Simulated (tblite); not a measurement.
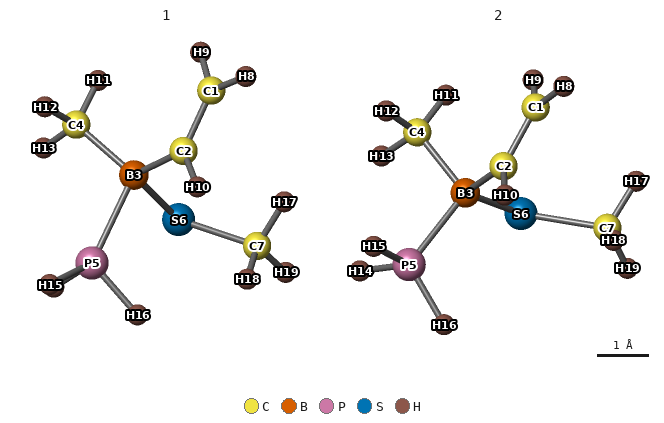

Two geometries of C$_{4}$H$_{12}$BPS, drawn at one scale. One is the start of a relaxation, the other its converged end. The picture is a ball-and-stick view, seen at a tilt.

Level of theory: tblite 0.8.0, GFN2-xTB geometry optimisation, gas phase. 

**Which one is relaxed?**

Structure 1 is the relaxed one. The atom that moves furthest after the best rigid fit is H18 (1.03 Å). Largest moves by element: H 1.03 Å, C 0.55 Å, B 0.36 Å, P 0.31 Å, S 0.26 Å. Among the contacts that change: P5–S6 3.142 → 2.755 Å, B3–P5 1.888 → 1.996 Å, B3–S6 1.869 → 1.951 Å, P5–H14 1.426 → 1.375 Å. Bond angles that change, for instance: P5–B3–S6 113.5° → 88.5°, B3–P5–H15 109.3° → 133.9°, H15–P5–H16 112.4° → 95.9°. Groups turn about S6–C7 by about 40°. The energy falls by 1.115 eV in 139 geometry steps. The run took 1.8 s on 1 thread of Arm Neoverse N1, with other jobs on the host.
